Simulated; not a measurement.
```sh
dft run in.yaml --threads 2 --pin off --events-out ev --progress --plain --max-ram 4352MiB
```

```yaml
crystal:
  periodic: [false, false, false]
  atoms:
    - {symbol: C, position_ang: [-1.224202, -0.654232, -0.200756]}
    - {symbol: Si, position_ang: [0.248407, 0.151378, 0.033212]}
    - {symbol: Br, position_ang: [1.963906, -0.947217, 1.109997]}
    - {symbol: H, position_ang: [-1.948450, -0.009056, -0.726854]}
    - {symbol: H, position_ang: [0.960339, 1.459126, -0.215598]}
basis:
  gaussian: {orbitals: "def2-TZVPPD.json"}
total_charge: -1
correlation: {method: ccsd_t}
```

Describe the molecule in this file.

It has 5 atoms: 1 carbon, 2 hydrogen, 1 bromine and 1 silicon (CH₂BrSi⁻). This geometry has Cs symmetry. All atoms lie on one plane. Coordination: 1 C bent; 1 Si trigonal planar.

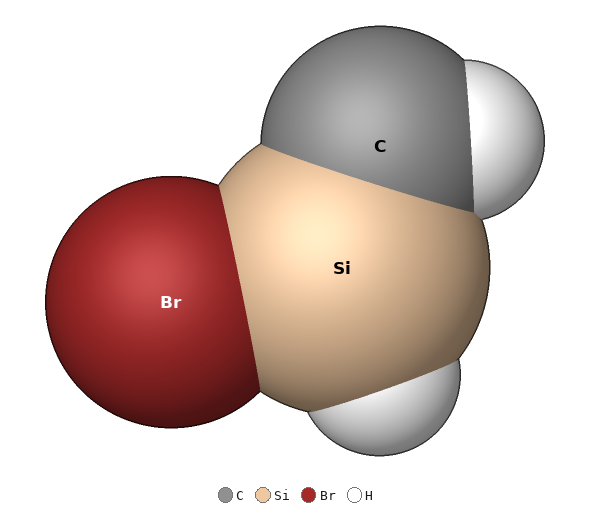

Cost: a run of the CCSD(T)/def2-TZVPPD calculation behind this (5 atoms in its input) took 20 s (wall time) on 2 threads of Intel Xeon 6975P-C. The host was shared, and the program was a development build.
